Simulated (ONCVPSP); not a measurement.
# An ONCV potential for Pd, from input to tests

Task: generate the file, and judge it by its errors in other configurations, its logarithmic derivatives, its ghosts and its cutoff.

Program: ONCVPSP 4.0.1. Reference atom: LDA (Perdew-Wang 92), scalar-relativistic, spherical and spin-unpolarised. All values are calculated.

### 1 Settings

The settings as typed:

* element: palladium (Pd, Z = 46)
* type: optimised norm-conserving Vanderbilt (ONCV)
* frozen core: [Ar] 3d10
* valence charge: 18
* reference configuration: 4s2 4p6 4d10
* partial waves: 4s: rc 1.10 bohr, ncon 4, nbas 8, qcut 6.5 1/bohr, 2 projectors, debl 3.9 Ha; 4p: rc 1.55 bohr, ncon 4, nbas 8, qcut 8.2 1/bohr, 2 projectors, debl 0.7 Ha; 4d: rc 1.70 bohr, ncon 3, nbas 7, qcut 8.4 1/bohr, 3 projectors, debl 3.5 Ha
* local potential: polynomial inside 0.85 bohr (lpopt 5, dvloc0 3 Ha)
* core correction: Teter function, fcfact 4.5, rcfact 1.65

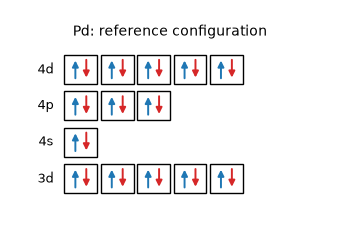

The outer shells as boxes. The arrows follow Hund's rule for the drawing; the calculation itself is spin-unpolarised.

An earlier all-electron run gives the scale for the radii.

All-electron outer shells of the reference configuration (LDA (PZ), scalar-relativistic, ld1.x):

```csv
shell,level (eV),outermost node (bohr),outermost maximum (bohr)
4s,-85.44,0.45,0.85
4p,-51.36,0.46,0.91
4d,-4.31,0.45,1.10
5s,-3.62,1.15,2.64
5p,-0.36,1.31,4.09
```

### 2 Generation

File Pd.dat:

```
# ATOM AND REFERENCE CONFIGURATION
# atsym  z   nc   nv     iexc    psfile
  Pd 46.00    6    3  -001012      upf
#
#   n    l    f
    1    0    2.00
    2    0    2.00
    2    1    6.00
    3    0    2.00
    3    1    6.00
    3    2   10.00
    4    0    2.00
    4    1    6.00
    4    2   10.00
#
# PSEUDOPOTENTIAL AND OPTIMIZATION
# lmax
    2
#
#   l,   rc,      ep,       ncon, nbas, qcut
    0    1.10    0.00    4    8    6.50
    1    1.55    0.00    4    8    8.20
    2    1.70    0.00    3    7    8.40
#
# LOCAL POTENTIAL
# lloc, lpopt,  rc(5),   dvloc0
    4    5    0.85    3.00
#
# VANDERBILT-KLEINMAN-BYLANDER PROJECTORs
# l, nproj, debl
    0    2    3.90
    1    2    0.70
    2    3    3.50
#
# MODEL CORE CHARGE
# icmod, fcfact, rcfact
    3    4.50    1.65
#
# LOG DERIVATIVE ANALYSIS
# epsh1, epsh2, depsh
   -5.00    5.00    0.04
#
# OUTPUT GRID
# rlmax, drl
    6.00    0.01
#
# TEST CONFIGURATIONS
# ncnf
    4
# nvcnf
#   n    l    f
    3
    4    0    2.00
    4    1    6.00
    4    2    9.00
#
    3
    4    0    2.00
    4    1    6.00
    4    2    8.00
#
    3
    4    0    2.00
    4    1    6.00
    4    2    7.00
#
    4
    4    0    2.00
    4    1    6.00
    4    2    8.00
    5    0    1.00
#
```

The run is started by

```
$ oncvpsp.x < Pd.dat > Pd.out
```

The output, Pd.out (without the consistency checks and plot data):

```text
ONCVPSP  (Optimized Norm-Conservinng Vanderbilt PSeudopotential)
scalar-relativistic version 4.0.1

#   n    l    f        energy (Ha)
    1    0    2.00    -8.8697297E+02
    2    0    2.00    -1.2953116E+02
    2    1    6.00    -1.1621022E+02
    3    0    2.00    -2.3334339E+01
    3    1    6.00    -1.8955691E+01
    3    2   10.00    -1.1978275E+01
    4    0    2.00    -3.1396829E+00
    4    1    6.00    -1.8874786E+00
    4    2   10.00    -1.5834450E-01

Reference configufation results
  iterations    33
  all-electron total energy (Ha)   -5.04113291D+03

Begin loop to  construct optimized pseudo wave functions
and semi-local pseudopoentials for all angular momenta

   Wellstate for l =  0  n =  6
     eigenvalue =   0.7603
     asymptotic potential =   1.2603
     half-point radius =  4.6577

Calculating optimized projector #   1

 for l=   0

    Fraction of norm inside rc  0.715921
    Optimizing pswf for qcut=   6.49 a_B^-1,  ecut=  21.09 Ha
    Residual kinetic energy error=  2.01D-02 Ha

    Energy error per electron        Cutoff
         Ha          eV             Ha
         0.01000     0.27211       35.06
         0.00100     0.02721      130.34
         0.00010     0.00272      153.90
         0.00001     0.00027      214.46

Calculating optimized projector #   2

 for l=   0

    Fraction of norm inside rc  0.028823
    Optimizing pswf for qcut=   6.49 a_B^-1,  ecut=  21.09 Ha
    Residual kinetic energy error=  3.75D-03 Ha

    Energy error per electron        Cutoff
         Ha          eV             Ha
         0.01000     0.27211       17.32
         0.00100     0.02721       29.57
         0.00010     0.00272       82.52
         0.00001     0.00027      142.47

WARNING wellstate: negative energy specified for n= 5 l=  1
WARNING scattering state with energy  0.25000000
WARNING will be used for the first projector

   Wellstate for l =  1  n =  5
     eigenvalue =   0.2500
     asymptotic potential =   0.7500
     half-point radius =  3.8774

Calculating optimized projector #   1

 for l=   1

    Fraction of norm inside rc  0.900013
    Optimizing pswf for qcut=   8.21 a_B^-1,  ecut=  33.70 Ha
    Residual kinetic energy error=  1.86D-06 Ha

    Energy error per electron        Cutoff
         Ha          eV             Ha
         0.01000     0.27211       13.68
         0.00100     0.02721       16.98
         0.00010     0.00272       19.93
         0.00001     0.00027       28.59

Calculating optimized projector #   2

 for l=   1

    Fraction of norm inside rc  0.056057
    Optimizing pswf for qcut=   8.21 a_B^-1,  ecut=  33.70 Ha
    Residual kinetic energy error=  2.84D-06 Ha

    Energy error per electron        Cutoff
         Ha          eV             Ha
         0.01000     0.27211       10.82
         0.00100     0.02721       14.67
         0.00010     0.00272       17.95
         0.00001     0.00027       29.82

   Wellstate for l =  2  n =  6
     eigenvalue =   3.3417
     asymptotic potential =   3.8417
     half-point radius =  3.0305

   Wellstate for l =  2  n =  8
     eigenvalue =   6.8417
     asymptotic potential =   7.3417
     half-point radius =  3.4890

Calculating optimized projector #   1

 for l=   2

    Fraction of norm inside rc  0.656574
    Optimizing pswf for qcut=   8.39 a_B^-1,  ecut=  35.23 Ha
    Residual kinetic energy error=  1.35D-06 Ha

    Energy error per electron        Cutoff
         Ha          eV             Ha
         0.01000     0.27211       20.07
         0.00100     0.02721       25.26
         0.00010     0.00272       29.13
         0.00001     0.00027       32.49

Calculating optimized projector #   2

 for l=   2

    Fraction of norm inside rc  0.145868
    Optimizing pswf for qcut=   8.39 a_B^-1,  ecut=  35.23 Ha
    Residual kinetic energy error=  1.26D-05 Ha

    Energy error per electron        Cutoff
         Ha          eV             Ha
         0.01000     0.27211       22.42
         0.00100     0.02721       27.76
         0.00010     0.00272       31.86
         0.00001     0.00027       35.91

Calculating optimized projector #   3

 for l=   2

    Fraction of norm inside rc  0.095806
    Optimizing pswf for qcut=   8.39 a_B^-1,  ecut=  35.23 Ha
    Residual kinetic energy error=  9.40D-05 Ha

    Energy error per electron        Cutoff
         Ha          eV             Ha
         0.01000     0.27211       25.38
         0.00100     0.02721       30.70
         0.00010     0.00272       35.12
         0.00001     0.00027       51.94

Construct Vanderbilt / Kleinmman-Bylander projectors

B matrix Hermiticity error, ll=   0
   1   2   -4.8286E-04

  Orthonormal projector coefficients  2.3431E+01  5.6479E+00

B matrix Hermiticity error, ll=   1
   1   2    2.5292E-04

  Orthonormal projector coefficients  1.1103E+01  1.4980E+00

B matrix Hermiticity error, ll=   2
   1   2   -3.6496E-04
   1   3   -3.8849E-04
   2   3   -2.8193E-04

  Orthonormal projector coefficients -5.5234E+00  4.8966E+00 -7.9666E-01

Model core correction analysis
  based on d2Exc/dn_idn_j

d2excae - all-electron derivatives

   -3.091968D-02   -2.797691D-02   -1.646337D-02
   -2.797702D-02   -2.633720D-02   -1.714185D-02
   -1.646355D-02   -1.714195D-02   -1.659076D-02

d2excps - pseudofunction derivatives with no core correction

   -3.823781D-02   -3.404211D-02   -1.863225D-02
   -3.404243D-02   -3.123135D-02   -1.886990D-02
   -1.863257D-02   -1.887007D-02   -1.773455D-02

rms 2nd derivative error    4.317573E-03

rmatch, rhocmatch    0.6361   22.0384

Teter function model core charge with specified parameters

d2excps - pseudofunction derivatives with core correction

   -2.663702D-02   -2.445600D-02   -1.501778D-02
   -2.445604D-02   -2.315316D-02   -1.573844D-02
   -1.501784D-02   -1.573846D-02   -1.628272D-02

rms 2nd derivative error    2.613798E-03

Pseudoatom total energy -128.676988

Diagnostic tests using Vanderbilt-Kleinman-Bylander pseudopotentials
  1 or more projectors used as specified by nproj input data

   l    rcore       rmatch      e in        delta e   norm test  slope test

   0   1.1028616   1.1363469  -3.1396829  -0.0000453   1.0001988   1.0002296
   0   1.1028616   1.1363469   0.7603171   0.0000030   1.0006447   1.0006447

   1   1.5509790   1.5980701  -1.8874786  -0.0000016   1.0001662   1.0001725
   1   1.5509790   1.5980701   0.2500000   0.0000200   1.0003373   1.0003373

   2   1.7067645   1.7585856  -0.1583445  -0.0000203   1.0000698   1.0000271
   2   1.7067645   1.7585856   3.3416555   0.0000049   1.0003495   1.0003495
   2   1.7067645   1.7585856   6.8416555  -0.0000132   1.0003919   1.0003919

 Testing for bound ghosts
   n   l    E NL Schr. Eq   E Basis Diag.   E Cutoff

   1   0       -3.139728       -3.139558    215.73

   2   1       -1.887480       -1.887470    126.36

   3   2       -0.158365       -0.154516    118.25

 Testing for highly-localized positive-energy ghosts
       l    <radius>/rc     E Basis Diag.   E Cutoff

       0        0.495910        7.587774    215.73  WARNING - GHOST(+)

Test configuration 0

   n   l     f        eae           eps        diff
   1   0  2.0000 -886.97297353
   2   0  2.0000 -129.53116388
   2   1  6.0000 -116.21021922
   3   0  2.0000  -23.33433941
   3   1  6.0000  -18.95569053
   3   2 10.0000  -11.97827541
   4   0  2.0000   -3.13968288   -3.13972821   -4.53D-05
   4   1  6.0000   -1.88747858   -1.88748020   -1.62D-06
   4   2 10.0000   -0.15834450   -0.15836480   -2.03D-05

    Total energies and differences
      AE_ref= -5.04113291D+03  AE_tst= -5.04113291D+03  dif=  0.00D+00
      PS_ref= -1.28676988D+02  PS_tst= -1.28676988D+02  dif= -9.95D-13
      PSP excitation error=  9.95D-13

Test configuration 1

   n   l     f        eae           eps        diff
   1   0  2.0000 -887.39027911
   2   0  2.0000 -129.95060427
   2   1  6.0000 -116.62943319
   3   0  2.0000  -23.75413612
   3   1  6.0000  -19.37548371
   3   2 10.0000  -12.39816116
   4   0  2.0000   -3.55688647   -3.55666043    2.26D-04
   4   1  6.0000   -2.30170302   -2.30155251    1.51D-04
   4   2  9.0000   -0.54709510   -0.54713670   -4.16D-05

    Total energies and differences
      AE_ref= -5.04113291D+03  AE_tst= -5.04078794D+03  dif=  3.45D-01
      PS_ref= -1.28676988D+02  PS_tst= -1.28331978D+02  dif=  3.45D-01
      PSP excitation error= -3.54D-05

Test configuration 2

   n   l     f        eae           eps        diff
   1   0  2.0000 -887.90661222
   2   0  2.0000 -130.47109387
   2   1  6.0000 -117.14958711
   3   0  2.0000  -24.27219343
   3   1  6.0000  -19.89353683
   3   2 10.0000  -12.91673445
   4   0  2.0000   -4.06266112   -4.06191092    7.50D-04
   4   1  6.0000   -2.80143568   -2.80111180    3.24D-04
   4   2  8.0000   -1.01349086   -1.01338844    1.02D-04

    Total energies and differences
      AE_ref= -5.04113291D+03  AE_tst= -5.04001317D+03  dif=  1.12D+00
      PS_ref= -1.28676988D+02  PS_tst= -1.27557163D+02  dif=  1.12D+00
      PSP excitation error= -8.44D-05

Test configuration 3

psatom: WARNING lschvkbb convergence error n,l,iter=   3   2   3
ea(ii),et,emin,emax -1.583648E-01 -1.742013E-01 -1.742013E-01 -1.742013E-01
run_config: WARNING for fully non-local PS atom, stg. 1
 WARNING no output for configuration 4

Test configuration 4

   n   l     f        eae           eps        diff
   1   0  2.0000 -887.55253761
   2   0  2.0000 -130.12205743
   2   1  6.0000 -116.80022946
   3   0  2.0000  -23.92218935
   3   1  6.0000  -19.54355155
   3   2 10.0000  -12.56712525
   4   0  2.0000   -3.71153810   -3.71026369    1.27D-03
   4   1  6.0000   -2.45017670   -2.44955522    6.21D-04
   4   2  8.0000   -0.66871349   -0.66863043    8.31D-05
   5   0  1.0000   -0.47119913   -0.47118185    1.73D-05

    Total energies and differences
      AE_ref= -5.04113291D+03  AE_tst= -5.04062566D+03  dif=  5.07D-01
      PS_ref= -1.28676988D+02  PS_tst= -1.28169741D+02  dif=  5.07D-01
      PSP excitation error=  1.61D-06
```

Wall time 3.2 s (1 thread of Intel Xeon 6975P-C, shared host).

The projector energies used in the p channel were -1.887, 0.250 Ha; the program set a typed value aside.

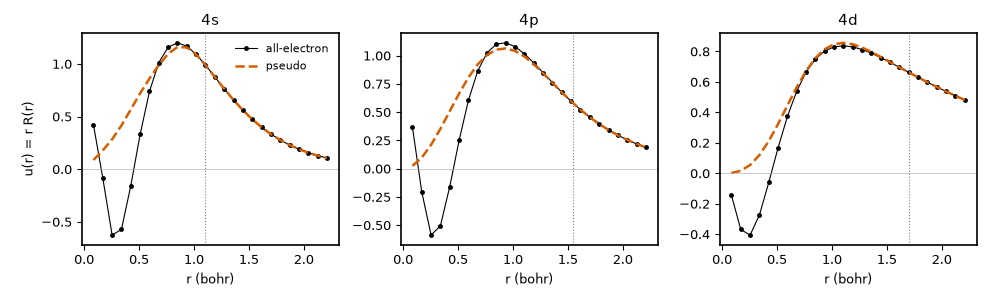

Bound waves of the atom and their pseudo partners (4s, 4p, 4d), with the matching radii dotted. The curves join 26 sampled radii, too few to resolve the innermost nodes.

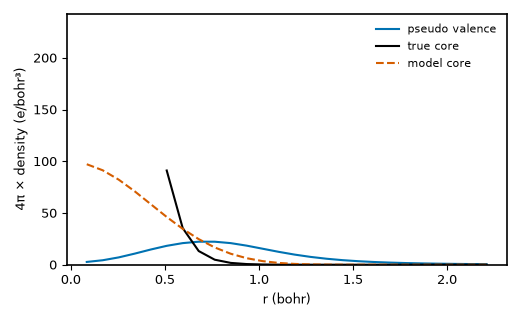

Valence density, true core and model core. The true core is left out near the nucleus, where the program caps it.

### 3 The configuration tests of the same run

1 test gave no usable energy difference (4s2 4p6 4d7).

The tests as a table, with energies relative to 4s2 4p6 4d10.

| valence configuration | charge | ΔE all-electron (eV) | error AE − PS (meV) |
| --- | --- | --- | --- |
| 4s2 4p6 4d9 | +1 | 9.387 | -1.0 |
| 4s2 4p6 4d8 | +2 | 30.470 | -2.3 |
| 4s2 4p6 4d8 5s1 | +1 | 13.803 | 0.0 |

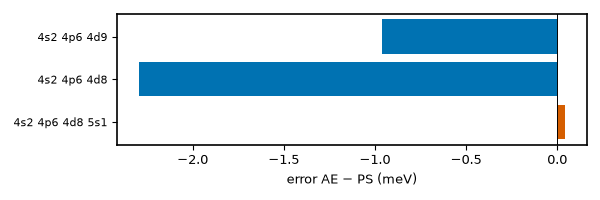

Error of the potential in each test configuration.

### 4 Does it scatter like the atom?

Taken from the files of the generation run. The phase is arctan(r·R′/R) of the radial function R, unwrapped, with energies in Ha. A pole is an energy at which the radial function vanishes at the test radius. The pseudo phase is shifted by a multiple of π to meet the all-electron one at the reference energy. Levels narrower than the energy grid can be missing from the poles. The last column is the largest difference on the grid between −0.5 and +0.5 Ha.

| channel | radius (bohr) | reference (Ha) | poles AE | poles PS | window around the reference with phases within 0.05 rad (Ha) | largest difference near zero (rad) |
| --- | --- | --- | --- | --- | --- | --- |
| s | 1.12 | -3.14 | 0.44 | 0.44 | the whole range | 0.000 |
| p | 1.57 | -1.89 | -1.19 | -1.19 | the whole range | 0.000 |
| d | 1.73 | -0.16 | 0.74 | 0.74 | the whole range | 0.000 |

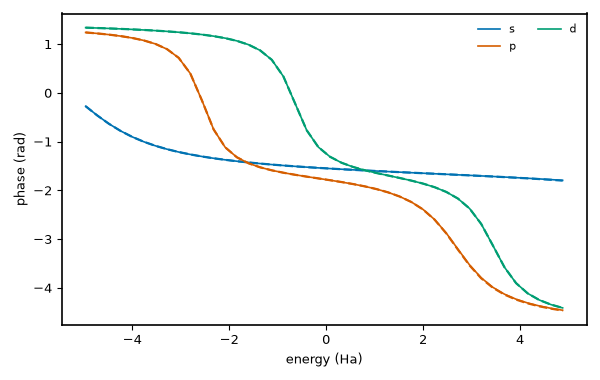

Phases by channel: all-electron solid, pseudo dashed.

### 5 Plane-wave cutoff and ghosts

Read off the output, the cutoffs (Ha) at which the residual kinetic energy of the hardest occupied pseudo-wave falls to 1 and 0.1 mHa per electron: 130 Ha and 154 Ha.

The program's own ghost test: no bound ghost flagged; GHOST(+) flagged for s at 206.5 eV.

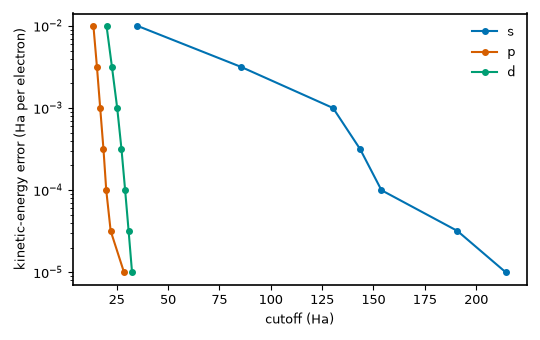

Convergence profile of the first projector's wave in each channel.

### 6 Outcome

| quantity | value |
| --- | --- |
| cutoffs for 1 and 0.1 mHa per electron, occupied waves | 130 Ha and 154 Ha |
| bound ghosts | none found |
| GHOST(+) flags | s at 206 eV |
| largest test error (AE − PS) | -2.3 meV, for 4s2 4p6 4d8 (1 test unsolved) |
| largest phase difference near zero energy, channels read | 0.000 rad |
| rms error of d²Exc/dn², without and with the model core | 4.32 and 2.61 mHa |
| projector energies reset by the program | p: -1.887, 0.250 Ha |

In words: The worst unpolarised test, 4s2 4p6 4d8, is off by 2.3 meV on 30.5 eV; by total energies transferability rates as very good where solved. Of the tests 1 gave no usable energy difference, which is a warning in itself. It counts as very hard, with 130 Ha needed at the looser tolerance. At the looser tolerance the 4s wave is the slowest; 4d needs 25 Ha. No bound ghost shows below the valence levels. Near zero energy the phases of the channels with partial waves agree within 0.001 rad. The program also flags highly localised states, GHOST(+) (s).
